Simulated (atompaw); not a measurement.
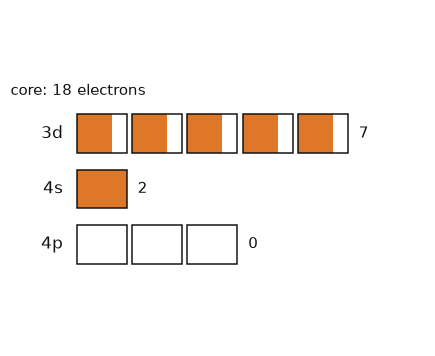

**Figure 1.** The valence shells of the reference configuration: a box for each of the 2l + 1 orbitals, shaded by the share of the shell that is filled, with the electron count at the right.

**Run report: Co, pseudopotential generation**

System: cobalt (Co, Z = 27), core [Ar], reference valence 3d7 4s2 4p0, valence charge 9.
Method: PAW (atompaw) potential, PBE, scalar-relativistic, made with atompaw 4.2.0.5.

## The program's output
```
 Completed calculations for Co (AE)

 Exchange-correlation type: GGA, Perdew-Burke-Ernzerhof

 Radial integration grid is logarithmic
 r0 =   3.0804019E-04 h =   8.3170852E-03   n =      1500 rmax =   8.0000000E+01

 Scalar relativistic calculation

 AEatom converged in  44 iterations
   nz     =  27.00
   delta  =       6.537758095221E-17

 All Electron Orbital energies:
  n  l      occupancy      energy
  1  0      2.0000000E+00 -5.5808261E+02
  2  0      2.0000000E+00 -6.6075544E+01
  3  0      2.0000000E+00 -7.5266059E+00
  4  0      2.0000000E+00 -4.0204403E-01
  2  1      6.0000000E+00 -5.6589653E+01
  3  1      6.0000000E+00 -4.8242030E+00
  4  1      0.0000000E+00 -9.3825735E-02
  3  2      7.0000000E+00 -6.0299645E-01

 Total energy
   Total                    :    -2786.29196428566411

 ---
 Completed calculations for Co (SC)

 Exchange-correlation type: GGA, Perdew-Burke-Ernzerhof

 Radial integration grid is logarithmic
 r0 =   3.0804019E-04 h =   8.3170852E-03   n =      1500 rmax =   8.0000000E+01

 Scalar relativistic calculation

 SCatom converged in   1 iterations
   nz     =  27.00
   delta  =       2.975786289037E-17

 Valence Electron Orbital energies:
  n  l      occupancy      energy
   4  0      2.0000000E+00 -4.0204404E-01
   4  1      0.0000000E+00 -9.3825735E-02
   3  2      7.0000000E+00 -6.0299645E-01

 Total energy
   Total                    :    -2786.29196428580508
   Valence                  :     -161.44792567234944

 PAW parameters:
       lmax =            2
         rc =    3.0192150511657183
        irc =         1106
   rc_shape =    2.4523485784857528
    rc_vloc =    2.5143152998715825
    rc_core =    1.7006982661802590
   Vloc: truncated form - Vps(r)=A.sin(qr)/r for r<rc
   Projector type: improved polynomial pseudization + Vanderbilt ortho.
   Sinc^2 compensation charge shape zeroed at   2.4523E+00

 Number of basis functions     6
 No.   n  nodes  l      Energy         Cp coeff         Occ
  1    4    3    0   -0.4020440E+00 -0.3138142E+02  0.2000000E+01
  2  999    4    0    0.4150000E+01 -0.4662732E+00  0.0000000E+00
  3    4    2    1   -0.9382573E-01  0.3806962E+01  0.0000000E+00
  4  999    3    1    0.2500000E+01  0.2432583E+00  0.0000000E+00
  5    3    0    2   -0.6029964E+00 -0.1240890E+01  0.7000000E+01
  6  999    1    2    0.1250000E+01 -0.4507730E+01  0.0000000E+00

 Eigenvalues of overlap operator (in the basis of projectors):
    1        8.97128983E-02
    2        2.12373007E+00
    3        4.07455794E+00
    4        5.79379527E+00
    5        4.71339788E+01
    6        3.45271982E+03

 Orbital leakage outside PAW augmentation regions
   orb  is_core?  %out_of_sphere
   1 0    T          -0.00
   2 0    T           0.00
   3 0    T           0.00
   4 0    F          39.06
   2 1    T          -0.00
   3 1    T           0.01
   4 1    F          73.55
   3 2    F           1.58

 Summary of PAW energies
   Total valence energy     :   -161.44792773512256
   Smooth energy            :     30.83811437368412
   One center               :   -192.28604210880670
   Smooth kinetic           :     31.16676532881964
   Vloc energy              :      5.08123906043722
   Smooth exch-corr         :     -6.88268918670119
   One-center xc            :   -111.73975813765726
```

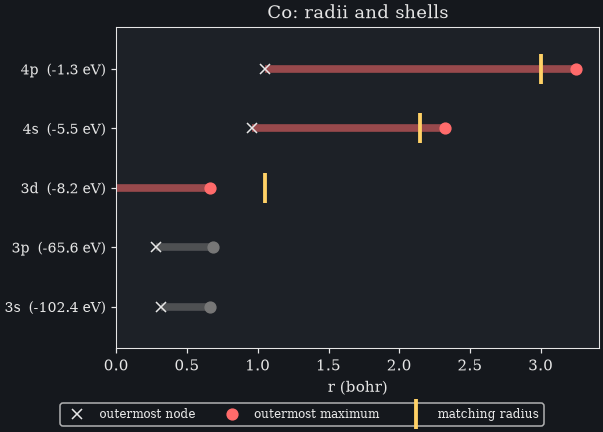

**Figure 2.** Outer shells of the all-electron reference atom: each bar runs from the outermost node (or the nucleus) to the outermost maximum of u(r); the tick is the radius chosen for the pseudo-wave. Shells without a tick have no pseudo-wave of their own. Levels, nodes and maxima are from ld1.x, scalar-relativistic.

- Radii against the shells: 3d: 1.05 bohr, outside the maximum; 4s: 2.15 bohr, between node and maximum; 4p: 3.00 bohr, between node and maximum. In the spherical-Bessel test 3d stands at −0.443 Ry at the top cutoff of 400 Ry, still falling, against −0.603 Ry all-electron. So the potential is too hard for plane waves up to 400 Ry. No cutoff can be given, and the search for ghost states has no verdict.

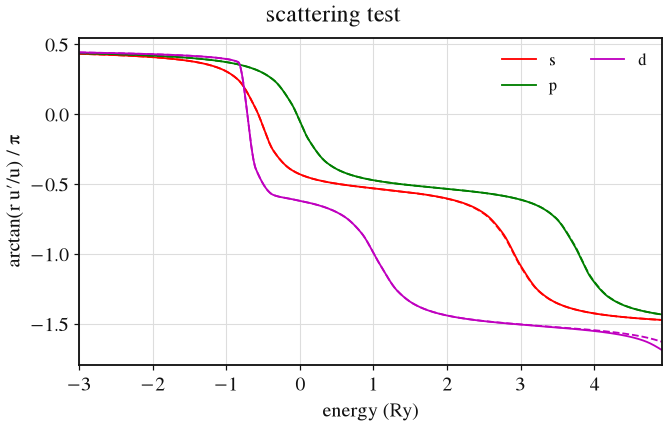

**Figure 3.** Unwrapped phase arctan(r u′/u) in units of π against energy, all-electron (solid) and pseudo (dashed); the pseudo phase is matched to the all-electron one at the reference energy. Here u = r R(r). A near-vertical step is a level narrower than the spacing of the points behind the curves.

- First channel to depart above its reference energy: the d channel: its phase error passes 0.05 rad 5.0 Ry above its reference energy, while s stays within 0.05 rad to the top of the range.
- Range over which the phases agree within 0.05 rad: s: over the whole range drawn; p: over the whole range drawn; d: up to about 4.4 Ry.

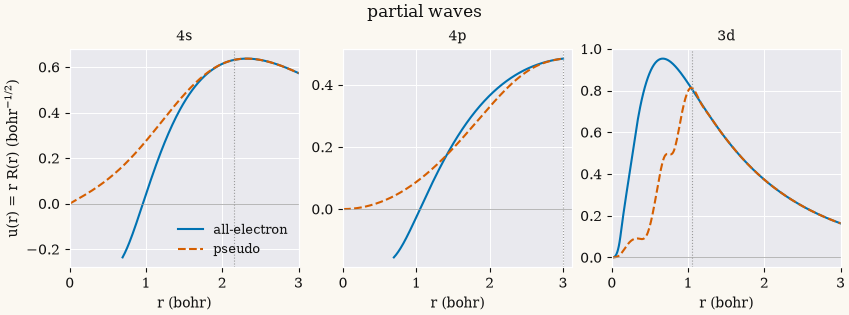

**Figure 4.** Pseudo-waves (dashed) against the all-electron radial functions (solid). Dotted lines mark the matching radii. The innermost oscillations of some all-electron curves aren't drawn. Pseudo-waves: 4s has no node; 4p has no node; 3d has no node.

## Input file
```
Co 27
GGA-PBE scalarrelativistic loggrid 1500 logderivrange -3 5 201
4 4 3 0 0 0
4 1 0
3 2 7
0 0 0
c
c
c
v
c
c
v
v
2
3.00 2.45 2.50 1.70
y
4.15
n
y
2.5
n
y
1.25
n
custom polynom2 7 10 vanderbiltortho sinc
bessel
2.15
2.15
3.00
3.00
1.05
1.05
```

The lines that ask for output files, and the closing END, are left off the end of the input.

Command:
```bash
atompaw < Co.input > Co.log
```

## Summary

- outcome: generated; 3d isn't converged at 400 Ry in the Bessel test
- lowest eigenvalue of the overlap operator S in a Bessel basis (separate test): 0.24 (s channel)
- overlap eigenvalues printed by atompaw (projector basis): 0.0897, 2.12, 4.07, 5.79, 47.1, 3.45e+03
- share of each valence orbital outside the PAW sphere: 4s 39 %, 4p 74 %, 3d 2 %
- range over which the phases arctan(r u′/u) at the test radius agree within 0.05 rad (a looser test near the poles than one of phase shifts): s: over the whole range computed; p: over the whole range computed; d: up to about 4.4 Ry
- valence energy, all-electron and PAW: −161.4479 and −161.4479 Ry
- hardware: 1 CPU thread, shared host
- wall time: 5.6 s

## Notes

In the spherical-Bessel test 3d stands at −0.443 Ry at the top cutoff of 400 Ry, still falling, against −0.603 Ry all-electron. So the potential is too hard for plane waves up to 400 Ry. No cutoff can be given, and the search for ghost states has no verdict.
